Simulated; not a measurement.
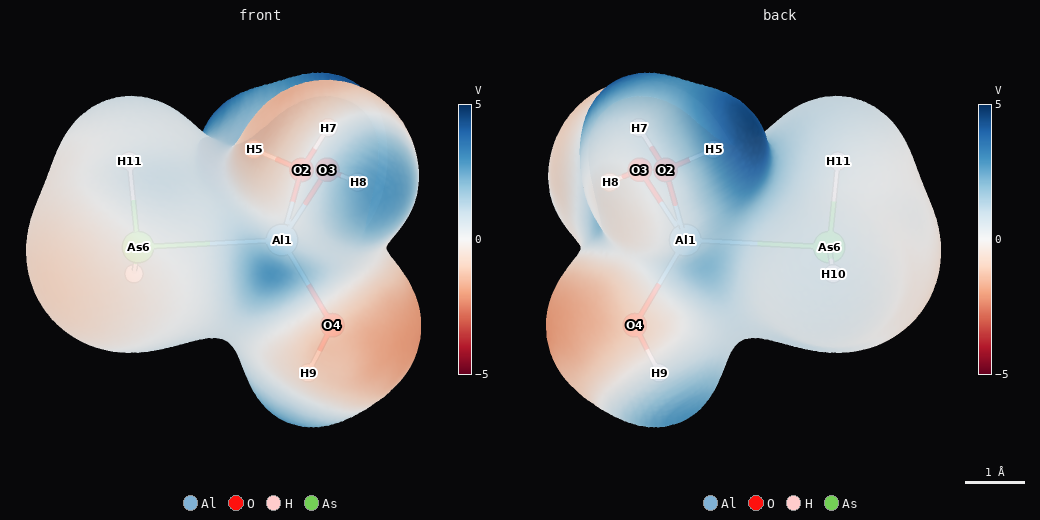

*AlAsH$_{6}$O$_{3}$. The electrostatic potential painted on the density surface at 0.004 e/bohr³, seen from the front and from behind; the colour scale runs from red (negative) to blue (positive).*

The product side of a reaction path; geometry: PBE0-D4/def2-TZVP.

The calculation used an electronic-structure code, RKS PBE0-D4/def2-TZVPP.

```csv
atom,x (Å),y (Å),z (Å)
Al,0.0009,-0.3657,0.4872
O,0.7466,-0.3576,-1.3483
O,1.6261,-0.2046,1.0464
O,-0.7473,-1.8719,0.7683
H,0.4865,0.4231,-1.8520
As,-1.4221,1.6386,0.4967
H,1.6890,-0.2751,-1.1256
H,1.9357,-0.5828,1.8665
H,-1.6933,-1.9964,0.7537
H,-2.1905,1.1648,-0.7356
H,-0.4316,2.4276,-0.3572
```

### Describe the electrostatic potential map.

The most negative region (about −2.0 V) lies over O4, the most positive (about +4.5 V) over H5. O4 is a likely acceptor of a hydrogen bond.

Time and hardware: the PBE0-D4/def2-TZVPP run behind this (11 atoms in its input) took 4.7 s of wall time on 8 threads of Intel Xeon at 2.5 GHz. The host was shared, and the program was a development build.
